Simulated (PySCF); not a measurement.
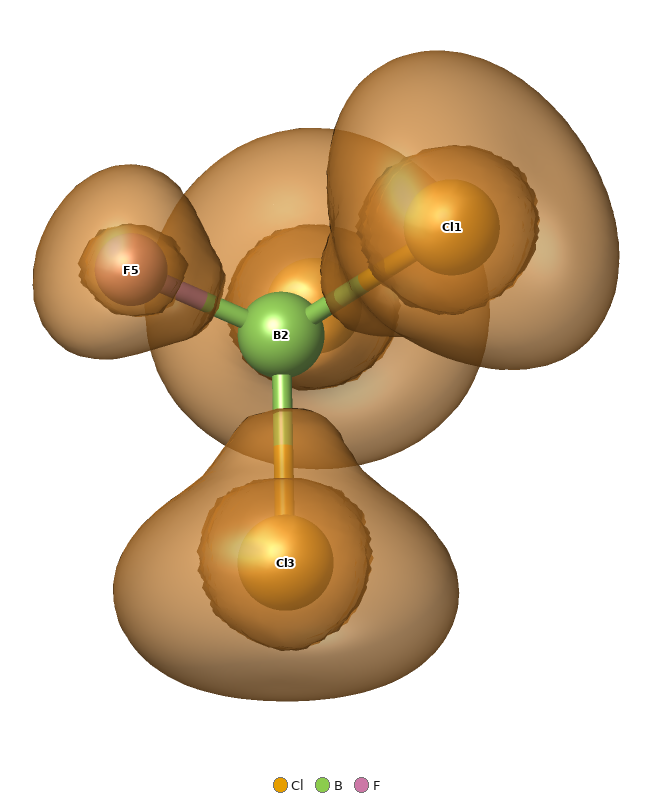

Figure. BCl3F (charge −1). Isosurface of the ELF at 0.75 (orange), seen at an oblique angle. Only the valence region is drawn (cores and ρ < 0.01 e/Å³ removed).

Geometry: PBE0-D3(BJ)/def2-SVPD.

Level of theory: wB97M-D3(BJ)/def2-TZVPD, SCF density, gas phase in PySCF.

Input

```
{"job": {"kind": "inter", "xc": "wB97M-D3(BJ)", "basis": "def2-TZVPD", "pairs": false}, "charge": -1, "multiplicity": 1, "parts": [{"atoms": "0-3", "charge": 0, "multiplicity": 1}, {"atoms": "4-4", "charge": -1, "multiplicity": 1}]}
Cl    -0.893786     1.105271    -0.857371
B      0.219915     0.414276     0.494887
Cl     1.879859    -0.067328    -0.251810
Cl    -0.588696    -1.110926     1.247013
F      0.407975     1.363787     1.466473
```

Run with:

```sh
OMP_NUM_THREADS=1 python cluster_run.py task.json out
```

**What do the ELF domains correspond to?**

At this value the surface marks out three regions on Cl in which the atom's valence shell and bonds are merged and one region on F in which the atom's valence shell and bonds are merged.

Values along some short contacts:
B–F (1.37 Å): the ELF peaks at about 0.85 between the atoms, as expected for a polar covalent bond. B–Cl (1.88 Å): the ELF peaks at about 0.90 between the atoms; a shared but strongly polarised pair.

The PySCF run behind this (5 atoms in its input) needed 89 s (wall time) on one thread of AMD EPYC 7571, with a peak memory of 0.9 GiB. The host was shared, so the time is rough.
